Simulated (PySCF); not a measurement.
Geometry relaxation of C$_{4}$H$_{12}$FGeO$_{4}$ (charge −1) (part 1 of 2)

- system: C$_{4}$H$_{12}$FGeO$_{4}$, charge −1
- method: PBE0-D3(BJ)/ma-def2-SVP geometry optimisation, gas phase (PySCF 2.14.0)

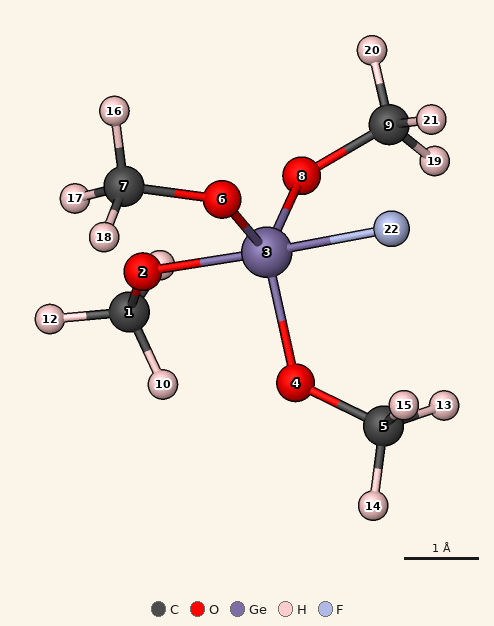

The structure as given in the input (ball-and-stick view, seen at a tilt; atoms are numbered from 1 in the order of the input). Sticks mark near contacts. Bond lengths as drawn: C–H 1.09 to 1.10 Å, C–O 1.39 to 1.40 Å, F–Ge 1.93 Å and Ge–O 1.80 to 1.85 Å.

## Input
```
{"job": {"xc": "PBE0", "basis": "ma-def2-SVP", "d3": "d3bj", "grid": 1, "kind": "geom"}, "charge": -1, "multiplicity": 1}
C     -0.793381     0.047498     2.361886
O      0.273091    -0.319957     1.550730
Ge     0.227877    -0.076967    -0.283467
O     -1.266193    -1.123379    -0.434406
C     -1.909655    -1.430770    -1.632879
O      1.884872    -0.739202    -0.545869
C      2.735723    -1.240716     0.439546
O     -0.065596     1.716599    -0.080254
C     -0.138367     2.680415    -1.085146
H     -1.718633    -0.458622     2.070318
H     -0.970494     1.127403     2.332582
H     -0.540872    -0.242404     3.391795
H     -2.425349    -0.558965    -2.050264
H     -2.650213    -2.210192    -1.412484
H     -1.212590    -1.800626    -2.386917
H      3.727915    -0.790636     0.305633
H      2.375481    -1.019028     1.442044
H      2.829381    -2.329125     0.332412
H     -1.178831     3.004869    -1.223577
H      0.461667     3.548031    -0.781366
H      0.237119     2.310407    -2.037943
F      0.303380     0.114473    -2.202457
```

The first line tells a small driver script what to run in PySCF; the rest is the geometry in Å.

Machine: 1 CPU thread, shared host.

Command:
```bash
OMP_NUM_THREADS=1 python <driver script> task.json out
```

## What the program printed
```
step   0  E = -2636.00885079  max force = 0.018497
step   1  E = -2636.01112548  max force = 0.024347
step   2  E = -2636.01260362  max force = 0.005207
step   3  E = -2636.01257116  max force = 0.005523
step   4  E = -2636.01334850  max force = 0.001218
step   5  E = -2636.01341713  max force = 0.000814
step   6  E = -2636.01349669  max force = 0.000869
step   7  E = -2636.01359699  max force = 0.001389
step   8  E = -2636.01367056  max force = 0.001212
step   9  E = -2636.01374222  max force = 0.001451
step  10  E = -2636.01390787  max force = 0.002159
step  11  E = -2636.01405563  max force = 0.002341
step  12  E = -2636.01431158  max force = 0.002202
step  13  E = -2636.01448019  max force = 0.001070
step  14  E = -2636.01459175  max force = 0.001305
step  15  E = -2636.01472427  max force = 0.002217
step  16  E = -2636.01480769  max force = 0.002230
step  17  E = -2636.01486875  max force = 0.001539
step  18  E = -2636.01489150  max force = 0.001197
step  19  E = -2636.01490268  max force = 0.000920
step  20  E = -2636.01490811  max force = 0.000655
step  21  E = -2636.01490899  max force = 0.000377
optimisation converged
```

## Trajectory as extended XYZ (Å, eV, eV/Å), 22 frames, from step=0 to step=21
```
22
Properties=species:S:1:pos:R:3:forces:R:3 step=0 energy=-71729.45439
C    -0.7934    0.0475    2.3619    0.6409  -0.2226  -0.3658
O     0.2731   -0.3200    1.5507    0.0558  -0.0016  -0.3725
Ge    0.2279   -0.0770   -0.2835   -0.1824   0.2042  -0.9511
O    -1.2662   -1.1234   -0.4344    0.3564   0.1982   0.1700
C    -1.9097   -1.4308   -1.6329    0.3517   0.1565   0.6056
O     1.8849   -0.7392   -0.5459   -0.0094  -0.0365   0.2702
C     2.7357   -1.2407    0.4395   -0.4118   0.2686  -0.4667
O    -0.0656    1.7166   -0.0803    0.0839  -0.4002   0.0513
C    -0.1384    2.6804   -1.0852    0.0498  -0.4848   0.4790
H    -1.7186   -0.4586    2.0703   -0.4186  -0.2042  -0.0628
H    -0.9705    1.1274    2.3326   -0.1150   0.4421   0.0419
H    -0.5409   -0.2424    3.3918   -0.0816  -0.0156   0.3211
H    -2.4253   -0.5590   -2.0503   -0.2219   0.2392  -0.2438
H    -2.6502   -2.2102   -1.4125   -0.2575  -0.1970  -0.0297
H    -1.2126   -1.8006   -2.3869    0.1847  -0.1318  -0.3670
H     3.7279   -0.7906    0.3056    0.3550   0.0504   0.0255
H     2.3755   -1.0190    1.4420   -0.0946   0.0471   0.4988
H     2.8294   -2.3291    0.3324    0.1192  -0.3603   0.0391
H    -1.1788    3.0049   -1.2236   -0.2909   0.1902  -0.1045
H     0.4617    3.5480   -0.7814    0.1090   0.3364   0.0375
H     0.2371    2.3104   -2.0379    0.1228  -0.1405  -0.4282
F     0.3034    0.1145   -2.2025   -0.3454   0.0623   0.8523
22
Properties=species:S:1:pos:R:3:forces:R:3 step=1 energy=-71729.51629
C    -0.7251    0.0314    2.2877    0.0042   0.0054   0.0045
O     0.3267   -0.3265    1.4663   -0.0836   0.0194   0.1706
Ge    0.2036   -0.0491   -0.3545    0.3126  -0.2724   1.0733
O    -1.2048   -1.1681   -0.3975   -0.4637  -0.3460  -0.0478
C    -1.8929   -1.5116   -1.5536   -0.0063   0.0549   0.0053
O     1.8516   -0.7116   -0.6460    0.0742  -0.0006  -0.0493
C     2.6957   -1.2145    0.3370    0.1156  -0.0404   0.0018
O    -0.0177    1.7090   -0.0398   -0.0421   0.5372   0.0875
C    -0.1145    2.7161   -0.9898    0.0065  -0.0360  -0.0089
H    -1.6716   -0.4805    2.0116    0.0366   0.0030   0.0118
H    -0.9224    1.1245    2.2706    0.0133  -0.0324   0.0007
H    -0.4873   -0.2498    3.3351   -0.0055   0.0038  -0.0100
H    -2.4489   -0.6584   -1.9939    0.0106  -0.0411   0.0141
H    -2.6305   -2.2995   -1.3023    0.0226   0.0079   0.0008
H    -1.2301   -1.8980   -2.3516   -0.0394  -0.0193   0.0257
H     3.7110   -0.7825    0.2129   -0.0238  -0.0244  -0.0097
H     2.3451   -0.9942    1.3592    0.0018  -0.0001  -0.0571
H     2.7960   -2.3173    0.2449   -0.0014   0.0338  -0.0036
H    -1.1633    3.0645   -1.1080    0.0246  -0.0088  -0.0015
H     0.4868    3.5912   -0.6675   -0.0272  -0.0207   0.0069
H     0.2411    2.3996   -1.9861   -0.0205   0.0498   0.0370
F     0.0341    0.2275   -2.1051    0.0908   0.1268  -1.2520
22
Properties=species:S:1:pos:R:3:forces:R:3 step=2 energy=-71729.55651
C    -0.7888    0.0546    2.2829   -0.0182   0.0064  -0.0016
O     0.2819   -0.3161    1.4937    0.2678  -0.1189  -0.1470
Ge    0.2185   -0.0642   -0.3418   -0.1277   0.0380   0.1530
O    -1.2221   -1.1831   -0.3888    0.0752   0.0727  -0.1203
C    -1.9164   -1.5357   -1.5375    0.0222   0.0403  -0.0134
O     1.8752   -0.7171   -0.6501   -0.1239   0.0445   0.0719
C     2.7525   -1.2230    0.3025   -0.0648   0.0032  -0.0094
O    -0.0080    1.7156   -0.0207    0.0371  -0.0415  -0.1409
C    -0.0969    2.7338   -0.9587   -0.0292  -0.0359  -0.0092
H    -1.7269   -0.4622    1.9919    0.0099  -0.0019   0.0016
H    -0.9841    1.1465    2.2443    0.0065  -0.0095  -0.0038
H    -0.5775   -0.2104    3.3398    0.0124  -0.0024  -0.0105
H    -2.4638   -0.6861   -1.9922    0.0082   0.0035   0.0026
H    -2.6623   -2.3084   -1.2670   -0.0049  -0.0043   0.0007
H    -1.2653   -1.9509   -2.3291    0.0044  -0.0036  -0.0020
H     3.7612   -0.7873    0.1484   -0.0270   0.0031   0.0082
H     2.4317   -1.0101    1.3343   -0.0224   0.0146   0.0569
H     2.8543   -2.3236    0.1993   -0.0098   0.0110   0.0115
H    -1.1460    3.0745   -1.0885   -0.0046  -0.0027  -0.0119
H     0.4880    3.6086   -0.6098   -0.0012   0.0020   0.0042
H     0.2775    2.4423   -1.9540    0.0096  -0.0262  -0.0136
F     0.0996    0.2048   -2.1695   -0.0193   0.0075   0.1730
22
Properties=species:S:1:pos:R:3:forces:R:3 step=3 energy=-71729.55563
C    -0.6904   -0.0051    2.3293   -0.0474   0.0146   0.0332
O     0.3442   -0.3467    1.4820   -0.2457   0.1253  -0.1659
Ge    0.1994   -0.0495   -0.3400   -0.0599   0.0383  -0.1746
O    -1.2477   -1.1625   -0.4233    0.1904   0.1642   0.1306
C    -1.9249   -1.4923   -1.5884   -0.0119   0.0258  -0.0289
O     1.8536   -0.7093   -0.6100   -0.0202   0.0444  -0.1987
C     2.6954   -1.2083    0.3767    0.0586  -0.0197   0.0366
O    -0.0291    1.7392   -0.0571    0.0284  -0.2763   0.1418
C    -0.1217    2.7272   -1.0257   -0.0357   0.0203  -0.0544
H    -1.6361   -0.5248    2.0716   -0.0120   0.0022   0.0059
H    -0.8959    1.0851    2.3263   -0.0129   0.0074   0.0051
H    -0.4247   -0.2933    3.3674   -0.0045   0.0067   0.0043
H    -2.4570   -0.6320   -2.0398    0.0113   0.0048  -0.0003
H    -2.6816   -2.2622   -1.3408   -0.0080  -0.0028   0.0114
H    -1.2649   -1.9035   -2.3745    0.0111   0.0084   0.0065
H     3.7107   -0.7815    0.2499    0.0122   0.0028  -0.0257
H     2.3412   -0.9771    1.3945    0.0419  -0.0165  -0.0399
H     2.7913   -2.3105    0.2933   -0.0028  -0.0115  -0.0077
H    -1.1725    3.0562   -1.1705   -0.0061  -0.0033  -0.0053
H     0.4555    3.6162   -0.7014   -0.0007   0.0037   0.0222
H     0.2583    2.4070   -2.0100    0.0041  -0.0113   0.0199
F     0.0791    0.2300   -2.1800    0.1098  -0.1276   0.2840
22
Properties=species:S:1:pos:R:3:forces:R:3 step=4 energy=-71729.57678
C    -0.7421    0.0207    2.3169   -0.0137   0.0045   0.0214
O     0.3121   -0.3356    1.4986    0.0414  -0.0220  -0.0626
Ge    0.2096   -0.0607   -0.3240   -0.0407   0.0319  -0.0065
O    -1.2344   -1.1610   -0.4031   -0.0030  -0.0023   0.0415
C    -1.9120   -1.4809   -1.5708   -0.0249  -0.0030  -0.0182
O     1.8608   -0.7128   -0.6253    0.0269  -0.0154   0.0245
C     2.7272   -1.2155    0.3385   -0.0085   0.0019  -0.0101
O    -0.0223    1.7171   -0.0345    0.0075  -0.0067   0.0599
C    -0.1213    2.7041   -1.0037   -0.0141   0.0238  -0.0317
H    -1.6834   -0.5000    2.0451    0.0041   0.0000  -0.0034
H    -0.9450    1.1114    2.2940    0.0001  -0.0031  -0.0057
H    -0.5013   -0.2530    3.3650   -0.0005   0.0034  -0.0029
H    -2.4359   -0.6137   -2.0190    0.0058  -0.0027  -0.0009
H    -2.6750   -2.2465   -1.3285   -0.0043   0.0021   0.0020
H    -1.2518   -1.8917   -2.3571   -0.0048   0.0023   0.0058
H     3.7382   -0.7862    0.1861    0.0029  -0.0043   0.0047
H     2.4011   -0.9908    1.3668   -0.0055   0.0037   0.0085
H     2.8225   -2.3174    0.2462   -0.0011  -0.0025   0.0091
H    -1.1742    3.0262   -1.1502   -0.0008  -0.0032  -0.0025
H     0.4507    3.5969   -0.6795   -0.0097   0.0042   0.0086
H     0.2620    2.3828   -1.9865    0.0003   0.0110   0.0150
F     0.0968    0.2091   -2.1458    0.0426  -0.0236  -0.0564
22
Properties=species:S:1:pos:R:3:forces:R:3 step=5 energy=-71729.57865
C    -0.7364    0.0198    2.2996   -0.0009   0.0009   0.0133
O     0.3183   -0.3390    1.4822    0.0068  -0.0335   0.0355
Ge    0.2173   -0.0663   -0.3381   -0.0266   0.0418   0.0135
O    -1.2331   -1.1591   -0.4076   -0.0076  -0.0064  -0.0231
C    -1.9216   -1.4789   -1.5694   -0.0122   0.0081   0.0047
O     1.8717   -0.7189   -0.6240    0.0177  -0.0097  -0.0132
C     2.7284   -1.2163    0.3512    0.0011  -0.0030   0.0070
O    -0.0189    1.7096   -0.0360    0.0130   0.0232  -0.0329
C    -0.1241    2.7075   -0.9943   -0.0315  -0.0110   0.0115
H    -1.6771   -0.5027    2.0291    0.0033  -0.0014  -0.0010
H    -0.9401    1.1101    2.2714    0.0009  -0.0044  -0.0038
H    -0.4957   -0.2491    3.3488    0.0020   0.0002  -0.0001
H    -2.4403   -0.6092   -2.0187    0.0011   0.0026  -0.0026
H    -2.6903   -2.2360   -1.3177    0.0003   0.0050  -0.0036
H    -1.2706   -1.8997   -2.3578    0.0012  -0.0043  -0.0008
H     3.7424   -0.7918    0.2045    0.0003  -0.0027  -0.0051
H     2.3938   -0.9815    1.3747    0.0012   0.0002  -0.0040
H     2.8209   -2.3193    0.2702   -0.0021  -0.0015   0.0034
H    -1.1800    3.0187   -1.1428    0.0008  -0.0034  -0.0084
H     0.4344    3.6031   -0.6548   -0.0061  -0.0021   0.0003
H     0.2686    2.4038   -1.9786    0.0116  -0.0038  -0.0089
F     0.1147    0.1975   -2.1625    0.0258   0.0055   0.0182
22
Properties=species:S:1:pos:R:3:forces:R:3 step=6 energy=-71729.58081
C    -0.7341    0.0057    2.3022    0.0041   0.0031  -0.0035
O     0.3205   -0.3491    1.4826    0.0046   0.0066   0.0270
Ge    0.2243   -0.0652   -0.3367   -0.0233   0.0233  -0.0100
O    -1.2342   -1.1480   -0.4111    0.0004  -0.0044  -0.0447
C    -1.9271   -1.4583   -1.5732   -0.0005   0.0191   0.0165
O     1.8802   -0.7215   -0.6152    0.0070   0.0006  -0.0067
C     2.7330   -1.2186    0.3638   -0.0034  -0.0020   0.0031
O    -0.0192    1.7112   -0.0416    0.0229  -0.0040   0.0051
C    -0.1321    2.7030   -1.0058   -0.0302  -0.0140   0.0108
H    -1.6738   -0.5177    2.0306    0.0003  -0.0011  -0.0003
H    -0.9393    1.0956    2.2765   -0.0040   0.0005   0.0008
H    -0.4918   -0.2654    3.3504    0.0030   0.0008  -0.0003
H    -2.4340   -0.5816   -2.0221   -0.0002   0.0053  -0.0040
H    -2.7058   -2.2050   -1.3217    0.0005   0.0041  -0.0040
H    -1.2818   -1.8875   -2.3616    0.0047  -0.0058  -0.0041
H     3.7501   -0.8029    0.2141   -0.0005  -0.0018  -0.0070
H     2.3997   -0.9740    1.3854    0.0038  -0.0015  -0.0020
H     2.8173   -2.3229    0.2913   -0.0033  -0.0011   0.0033
H    -1.1915    2.9956   -1.1665    0.0011  -0.0055  -0.0076
H     0.4074    3.6094   -0.6646   -0.0042  -0.0017   0.0040
H     0.2757    2.4014   -1.9846    0.0108  -0.0011  -0.0041
F     0.1386    0.1982   -2.1628    0.0064  -0.0194   0.0274
22
Properties=species:S:1:pos:R:3:forces:R:3 step=7 energy=-71729.58354
C    -0.7145   -0.0121    2.3169    0.0128   0.0032  -0.0398
O     0.3350   -0.3675    1.4901   -0.0606   0.0072  -0.0282
Ge    0.2421   -0.0772   -0.3295    0.0067  -0.0195  -0.0715
O    -1.2429   -1.1219   -0.4408    0.0417  -0.0158   0.0535
C    -1.9373   -1.3834   -1.6143    0.0250   0.0291   0.0227
O     1.9027   -0.7420   -0.5840   -0.0196   0.0134   0.0179
C     2.7447   -1.2358    0.4060   -0.0087  -0.0025  -0.0161
O    -0.0281    1.6964   -0.0454    0.0520  -0.0088   0.0265
C    -0.1717    2.6715   -1.0228   -0.0300  -0.0251   0.0066
H    -1.6517   -0.5451    2.0579   -0.0174  -0.0014   0.0070
H    -0.9276    1.0757    2.2816   -0.0094   0.0040   0.0044
H    -0.4588   -0.2710    3.3649   -0.0024  -0.0021   0.0013
H    -2.3955   -0.4773   -2.0570    0.0027   0.0031  -0.0033
H    -2.7545   -2.0939   -1.3814   -0.0023  -0.0004   0.0045
H    -1.3046   -1.8341   -2.4009    0.0029  -0.0018  -0.0030
H     3.7716   -0.8517    0.2400   -0.0010  -0.0023  -0.0054
H     2.4220   -0.9553    1.4215    0.0096   0.0005   0.0029
H     2.7997   -2.3437    0.3649   -0.0039  -0.0026   0.0040
H    -1.2411    2.8921   -1.2267    0.0015  -0.0065  -0.0104
H     0.2932    3.6134   -0.6695   -0.0002   0.0034   0.0083
H     0.2919    2.3900   -1.9828    0.0077   0.0079   0.0008
F     0.2077    0.1751   -2.1594   -0.0071   0.0171   0.0173
22
Properties=species:S:1:pos:R:3:forces:R:3 step=8 energy=-71729.58554
C    -0.7224   -0.0199    2.3067    0.0153   0.0006  -0.0223
O     0.3329   -0.3755    1.4875   -0.0206   0.0262   0.0151
Ge    0.2536   -0.0764   -0.3296    0.0103  -0.0500  -0.0393
O    -1.2343   -1.1135   -0.4399    0.0136  -0.0308  -0.0039
C    -1.9343   -1.3605   -1.6124    0.0093   0.0193   0.0102
O     1.9116   -0.7491   -0.5790   -0.0115   0.0248   0.0217
C     2.7495   -1.2452    0.4130   -0.0063  -0.0057  -0.0144
O    -0.0228    1.6944   -0.0426    0.0623   0.0134   0.0244
C    -0.1796    2.6652   -1.0220   -0.0218  -0.0113  -0.0003
H    -1.6582   -0.5537    2.0431   -0.0071  -0.0020   0.0014
H    -0.9367    1.0676    2.2693   -0.0054   0.0024   0.0034
H    -0.4727   -0.2776    3.3564   -0.0052  -0.0005   0.0045
H    -2.3801   -0.4461   -2.0511    0.0004  -0.0004  -0.0054
H    -2.7613   -2.0598   -1.3802   -0.0044  -0.0014  -0.0028
H    -1.3094   -1.8176   -2.4018   -0.0008  -0.0026  -0.0044
H     3.7816   -0.8802    0.2361    0.0003  -0.0039  -0.0018
H     2.4378   -0.9473    1.4270    0.0043   0.0016   0.0028
H     2.7860   -2.3543    0.3859   -0.0049   0.0001   0.0067
H    -1.2513    2.8553   -1.2439    0.0026  -0.0055  -0.0101
H     0.2527    3.6194   -0.6606   -0.0042   0.0036   0.0076
H     0.3076    2.3980   -1.9747    0.0044   0.0120   0.0045
F     0.2321    0.1791   -2.1578   -0.0306   0.0106   0.0025
22
Properties=species:S:1:pos:R:3:forces:R:3 step=9 energy=-71729.58749
C    -0.7304   -0.0247    2.2960    0.0022  -0.0024  -0.0019
O     0.3317   -0.3827    1.4870    0.0166   0.0254   0.0325
Ge    0.2671   -0.0776   -0.3294   -0.0149  -0.0707   0.0018
O    -1.2232   -1.1088   -0.4462   -0.0058  -0.0312  -0.0395
C    -1.9280   -1.3331   -1.6199   -0.0088   0.0039  -0.0060
O     1.9203   -0.7619   -0.5734    0.0035   0.0405   0.0155
C     2.7525   -1.2626    0.4205   -0.0072  -0.0135  -0.0024
O    -0.0131    1.6909   -0.0337    0.0746   0.0359  -0.0018
C    -0.1886    2.6596   -1.0122   -0.0194  -0.0036   0.0023
H    -1.6637   -0.5616    2.0286    0.0032  -0.0021  -0.0019
H    -0.9476    1.0620    2.2515    0.0018  -0.0005   0.0015
H    -0.4888   -0.2762    3.3492   -0.0023  -0.0011   0.0013
H    -2.3561   -0.4073   -2.0525    0.0014  -0.0029  -0.0019
H    -2.7688   -2.0179   -1.3930   -0.0017  -0.0003  -0.0038
H    -1.3127   -1.7970   -2.4132   -0.0013  -0.0017  -0.0017
H     3.7931   -0.9337    0.2240   -0.0019  -0.0042  -0.0021
H     2.4622   -0.9337    1.4314   -0.0003   0.0040   0.0028
H     2.7547   -2.3727    0.4191   -0.0054   0.0025   0.0081
H    -1.2605    2.7992   -1.2680    0.0041  -0.0049  -0.0092
H     0.1853    3.6303   -0.6304   -0.0082  -0.0004   0.0074
H     0.3405    2.4255   -1.9512    0.0064   0.0070   0.0039
F     0.2565    0.1865   -2.1550   -0.0369   0.0203  -0.0047
22
Properties=species:S:1:pos:R:3:forces:R:3 step=10 energy=-71729.59200
C    -0.7469   -0.0463    2.2708   -0.0277  -0.0147   0.0475
O     0.3317   -0.4076    1.4859    0.0755   0.0156   0.0454
Ge    0.3038   -0.0819   -0.3280   -0.0871  -0.1110   0.0839
O    -1.1954   -1.0938   -0.4776   -0.0236  -0.0080  -0.0733
C    -1.9114   -1.2440   -1.6553   -0.0468  -0.0329  -0.0438
O     1.9428   -0.7987   -0.5545    0.0507   0.0749  -0.0159
C     2.7538   -1.3142    0.4480   -0.0151  -0.0464   0.0227
O     0.0185    1.6812   -0.0059    0.0869   0.0753  -0.0449
C    -0.2124    2.6404   -0.9819   -0.0233   0.0129   0.0033
H    -1.6725   -0.5942    1.9966    0.0230  -0.0009  -0.0086
H    -0.9742    1.0375    2.2080    0.0173  -0.0059  -0.0030
H    -0.5223   -0.2805    3.3320    0.0012  -0.0018  -0.0038
H    -2.2789   -0.2838   -2.0684    0.0025  -0.0078   0.0060
H    -2.7951   -1.8787   -1.4452    0.0047   0.0015  -0.0067
H    -1.3270   -1.7293   -2.4599   -0.0011   0.0024   0.0033
H     3.8133   -1.1138    0.1900   -0.0055  -0.0031   0.0001
H     2.5428   -0.8847    1.4411   -0.0036   0.0131   0.0013
H     2.6405   -2.4148    0.5377   -0.0065   0.0101   0.0089
H    -1.2549    2.6134   -1.3637    0.0136  -0.0017   0.0014
H    -0.0507    3.6418   -0.5365   -0.0113  -0.0013  -0.0030
H     0.4500    2.5373   -1.8585    0.0168  -0.0001  -0.0003
F     0.3269    0.2175   -2.1451   -0.0408   0.0298  -0.0203
```

Run time: the PBE0-D3(BJ)/ma-def2-SVP geometry optimisation behind this (22 atoms in its input) took 15 min (wall time) on one thread of Arm Neoverse V2, with a peak memory of 1.5 GiB. The machine was shared with other jobs, which can slow a run.
